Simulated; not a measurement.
# TaN/MgO/TiC: predicting the conductance of a thicker barrier

**Method.** Plane waves with PAW datasets, PBE. Interfaces are relaxed in a short slab (with D3(BJ) where the barrier is layered), set between ideal electrode layers that go on as semi-infinite leads, and the zero-bias conductance G at 300 K comes from T(E) on a typed mesh. The error is the largest of the program's estimates from energy step, mesh, the leads' potential steps and neutrality; its separate bound for narrow resonances between the energies solved isn't counted and can be far larger. The lower electrode is TaN (rock salt 111), the upper TiC (rock salt 111) and the barrier MgO (rock salt 111), on a net of side 3.125 Å; d is the distance between the electrodes' last planes.

Runs in hand:

```tsv
planes in the barrier	d (Å)	G (S/m²)	error (%)	lead step (meV)
5	7.83	6.69e11	51	28
7	10.26	4.56e10	42	28
9	12.69	3.24e9	27	28
13	17.55	1.90e8	18	28
15	19.98	5.40e7	22	28
17	22.40	1.56e7	21	28
```

Task: A further run has 19 planes, d = 24.83 Å. Fit G ∝ exp(−βd) to the rows shown and predict its conductance.

A: Take y = ln G: 27.23, 24.54, 21.90, 19.07, 17.80 and 16.56. The means are d = 15.12 Å and y = 21.18; Σ(Δd Δy) = −117.33 and Σ(Δd)² = 165.19, so the slope is −0.710 Å⁻¹ (β = 0.710 Å⁻¹). At d = 24.83 Å, y = 21.18 − 0.710 × 9.71 = 14.29, or G = 1.60e6 S/m².

Check: The run gave 4.60e6 S/m², with an error estimate of 23 % and a lead step of 28 meV. The prediction is 0.348 times that, too low by a factor of 2.9. Step by step the slopes are 1.10, 1.09, 0.58, 0.52, 0.51 and 0.50 Å⁻¹. How much of this is a real bend and how much error of the rows wasn't traced.

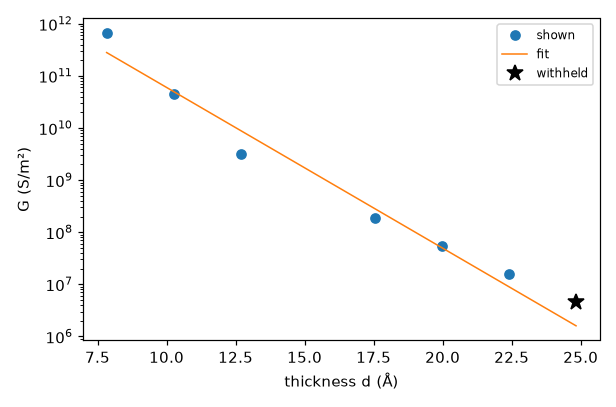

Fit and withheld run.

Caveats: The interfaces are ideal, one cell wide, strained to a common net and relaxed from one registry with their symmetry kept. PBE's gaps are too small, so true decay constants are likely larger where the Fermi level lies deep in a gap. No spin-orbit coupling, phonons, disorder or image charges enter. The rows shown are chosen by tests on error estimates (under 100 to 120 %), lead steps (under 150 meV, though the program warns over 25), intact interfaces and, for fits, a steady trend in the rows shown; the data set holds 414 series of this kind, and not all pass.

Wall times in the study that this comes from, which may hold more runs than are used here (PBE, cutoff 420 eV), all on 4 threads of Arm Neoverse V2, shared host:

| run | formula | atoms | k-mesh | wall time |
| --- | --- | --- | --- | --- |
| cell relaxation | TaN | 6 | 12×12×4 | 8.2 s |
| cell relaxation | TiC | 6 | 12×12×4 | 5.6 s |
| relaxation of atoms | Mg3Ta2Ti2C2N2O4 | 15 | 8×8×1 | 39 s |
| SCF and transmission | Mg2Ta8Ti7C8N7O3 | 35 | 12×12×1 | 3.1 min |
| SCF and transmission | Mg3Ta8Ti7C8N7O4 | 37 | 12×12×1 | 3.4 min |
| SCF and transmission | Mg4Ta8Ti7C8N7O5 | 39 | 12×12×1 | 3.7 min |
| SCF and transmission | Mg6Ta8Ti7C8N7O7 | 43 | 12×12×1 | 4.3 min |
| SCF and transmission | Mg7Ta8Ti7C8N7O8 | 45 | 12×12×1 | 4.6 min |
| SCF and transmission | Mg8Ta8Ti7C8N7O9 | 47 | 12×12×1 | 5.3 min |
| SCF and transmission | Mg9Ta8Ti7C8N7O10 | 49 | 12×12×1 | 5.3 min |

[Logs are printed without paths, hosts, clocks, repeated set-up lines and the standing remarks that a program may print on its own settings, such as how far it seeks lower states.]
